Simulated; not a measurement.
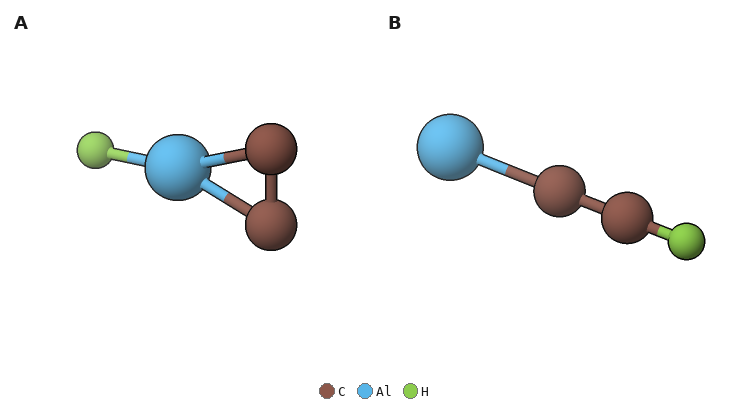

2 stationary structures of one formula. Geometries: PBE0-D4/def2-TZVP. Electronic energies: PBE0-D4/def2-TZVPP, without zero-point energy. No frequency run is at hand to confirm each as a minimum.

> Which structure is the most stable?

B is lowest (C∞v); A lies 1.608 eV above it (C2v).

Give E(B) − E(A) in eV at these levels too: PBE-D4/def2-TZVPP; ωB97M-V/def2-TZVPP; RHF-CCSD(T) (frozen core)/def2-TZVPP; r2SCAN-D4/def2-TZVPP; B3LYP-D4/def2-TZVPP; PBE0-D4/def2-TZVP; PBE0-D4/def2-TZVPP.

```csv
level,E(B) − E(A) (eV)
PBE-D4/def2-TZVPP,−1.600
ωB97M-V/def2-TZVPP,−1.509
RHF-CCSD(T) (frozen core)/def2-TZVPP,−1.596
r2SCAN-D4/def2-TZVPP,−1.410
B3LYP-D4/def2-TZVPP,−1.719
PBE0-D4/def2-TZVP,−1.602
PBE0-D4/def2-TZVPP,−1.608
```

Timing: 14 timed runs behind this (inputs of 4 atoms) took 0.6 to 5.5 s of wall time each (median 1.5 s), on 2 threads of Arm Neoverse V2. The hosts were shared, so the times are rough. The program was a development build.
